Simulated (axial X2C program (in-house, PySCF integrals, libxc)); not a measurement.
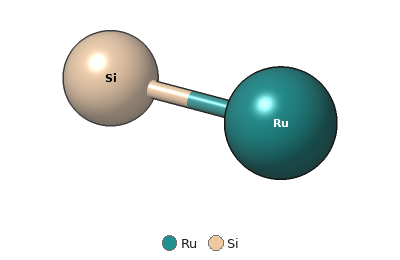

Fig. 1: The molecule at the reference distance of 2.072 Å.

Relativistic diatomic calculation for RuSi⁺

- system: RuSi⁺, single determinant with M_S = 1/2 and |Λ| = 2.
- method: HF, spin-free X2C-1e, Ru dyall-cv3z, Si dyall-v3z (cores contracted) (axial X2C program (in-house, PySCF integrals, libxc))

Summary:

- outcome: converged
- largest ⟨S²⟩ along the curve: 2.60
- hardware: 1 thread of Arm Neoverse V2, 112 GiB of memory available, shared host
- wall time: 5 s
- peak memory: 0.71 GiB

Remarks:

Hartree–Fock lacks correlation, so it usually binds too weakly. ⟨S²⟩ reaches 2.60 where a pure state of this multiplicity has 0.75, so the determinant is spin-contaminated.

The input:
```
{"zs": [44, 14], "q": 1, "bas": ["dyall-cv3z", "dyall-v3z"], "levels": ["PBE0", "HF", "r2SCAN"], "cc": true, "r0": 2.41, "thr": -2.0, "nmax": 90, "npts": 10, "nst": 2, "ntry": 6}
```

The line is the task of a batch: nuclear charges, charge, bases, the levels to run, a first guess of the distance and further settings. This report covers HF without spin-orbit coupling. The log is that of the reference distance 2.072 Å.

The run was one of a batch that the task file lists, launched with:
```bash
python <driver script> task.json out
```

Log:
```
spin-free X2C-1e  HF
basis functions 196  fitting functions 970  grid points 5078
iter        total energy     max residual
   1      -4817.229385576     2.95e-01
   2      -4817.258485151     9.46e-03
   3      -4817.264215133     9.52e-03
   4      -4817.268187838     9.60e-03
   5      -4817.271408304     7.98e-03
   6      -4817.278827569     7.34e-03
   7      -4817.286945867     2.02e-03
   8      -4817.285775558     4.95e-03
   9      -4817.287545529     1.92e-03
  10      -4817.287768762     1.30e-03
  11      -4817.287750729     1.73e-03
  12      -4817.287899086     9.93e-04
  13      -4817.287967193     4.43e-04
  14      -4817.287980605     2.65e-04
  15      -4817.287987656     2.48e-04
  16      -4817.287991691     1.69e-04
  17      -4817.287994852     5.74e-05
  18      -4817.287995419     3.09e-05
  19      -4817.287995553     1.54e-05
  20      -4817.287995596     4.76e-06
  21      -4817.287995602     2.74e-06
  22      -4817.287995603     1.35e-06
converged
one-electron -6948.47523240  Coulomb 2126.66732626  exact exchange -152.80304406  xc functional 0.00000000  nuclear repulsion 157.32295460
correlated 11  virtual 263  natural virtual 90  E(MP2) -0.316979579  MP2 remainder -0.017205227
iter   CCSD correlation   residual
   1     -0.291370818   1.94e-01
   2     -0.305614673   1.10e-01
   3     -0.317169077   7.45e-02
   4     -0.323533765   4.54e-02
   5     -0.327390958   2.41e-02
   6     -0.328016808   1.16e-02
   7     -0.328436114   5.84e-03
   8     -0.328401497   3.52e-03
   9     -0.328419382   2.10e-03
  10     -0.328486981   9.83e-04
  11     -0.328471330   4.81e-04
  12     -0.328483827   2.27e-04
  13     -0.328479129   1.17e-04
  14     -0.328475652   5.67e-05
  15     -0.328473095   3.03e-05
  16     -0.328471951   1.32e-05
  17     -0.328471678   5.97e-06
  18     -0.328471672   3.35e-06
(T) -0.02050690430852217  T1 0.1439  D1 0.2810  max T2 0.086
```

The points of the curve:

```tsv
R (Å)	E (hartree)	dipole (D; origin at the first atom, positive when the second is positive)	highest filled (eV)	lowest empty (eV)
1.803	−4817.224479	2.56	−15.35	−5.53
1.885	−4817.250805	2.39	−14.97	−5.66
1.948	−4817.266029	1.84	−14.84	−5.46
2.010	−4817.278686	1.74	−14.56	−5.51
2.072	−4817.287996	1.71	−14.28	−5.55
2.144	−4817.295499	1.77	−14.00	−5.57
2.217	−4817.300391	1.91	−13.78	−5.57
2.310	−4817.304123	2.16	−13.60	−5.55
2.424	−4817.306169	2.48	−13.45	−5.52
2.590	−4817.306282	2.87	−13.28	−5.48
```

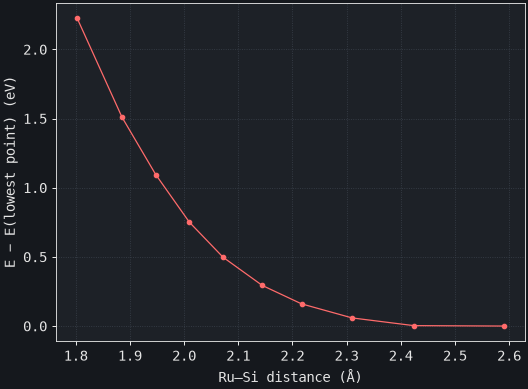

Fig. 2: Energy at 10 bond lengths, for one set of occupations held fixed; the line joins the points. The lowest point is at 2.59 Å, the end of the range, so no minimum is bracketed. The lowest point lies 0.89 eV below Ru⁺ + Si.

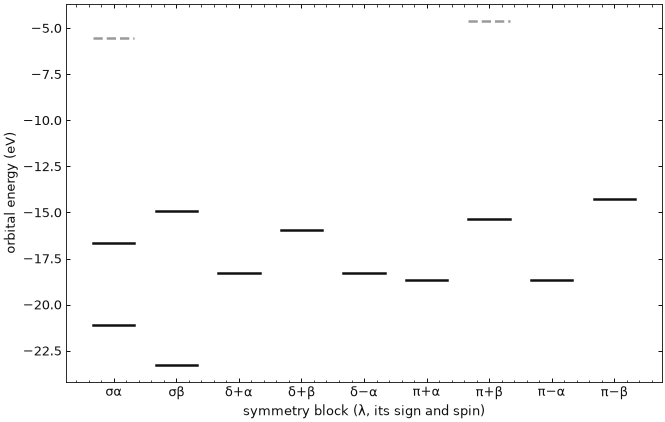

Fig. 3: Orbital energies near the frontier at 2.07 Å, filled (solid) and empty (dashed); a label such as π−α means λ = −1 and α spin. The highest filled orbital (π−β; 49 % Si p, 38 % Ru d) lies at −14.28 eV, the lowest empty one (σα; 48 % Ru s, 33 % Si p) at −5.55 eV.
